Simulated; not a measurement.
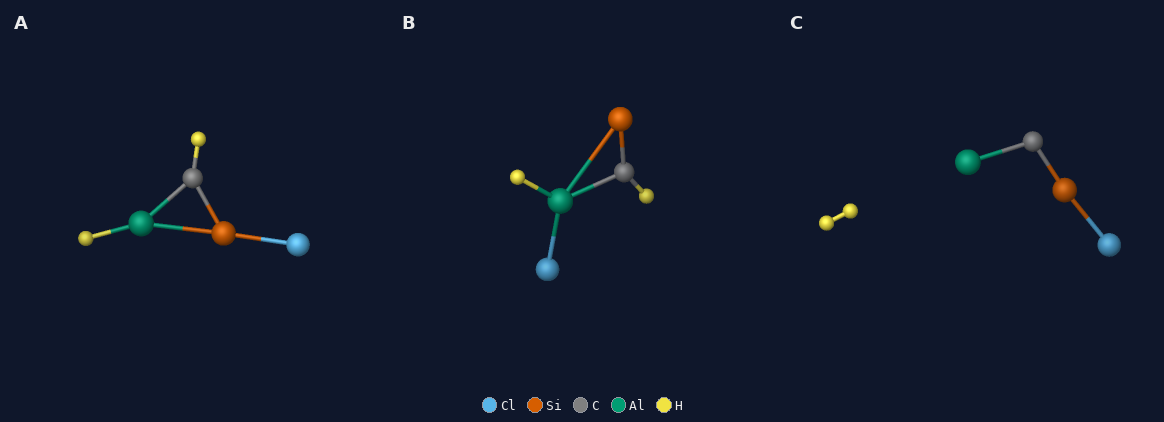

3 stationary structures of one formula. Geometries: PBE0-D4/def2-TZVP. Electronic energies: RHF-CCSD(T) (frozen core)/def2-TZVPP, without zero-point energy. No frequency run is at hand to confirm each as a minimum.

> Which structure is the most stable?

B is lowest (Cs); A lies 88.7 kJ/mol above it (Cs), C lies 355.1 kJ/mol above it (Cs).

Cost: 3 timed runs behind this (CCSD(T)/def2-TZVPP; inputs of 6 atoms) took 20 to 32 s of wall time each, on 2 threads of Intel Xeon Platinum 8375C. The hosts were shared, and the program was a development build.
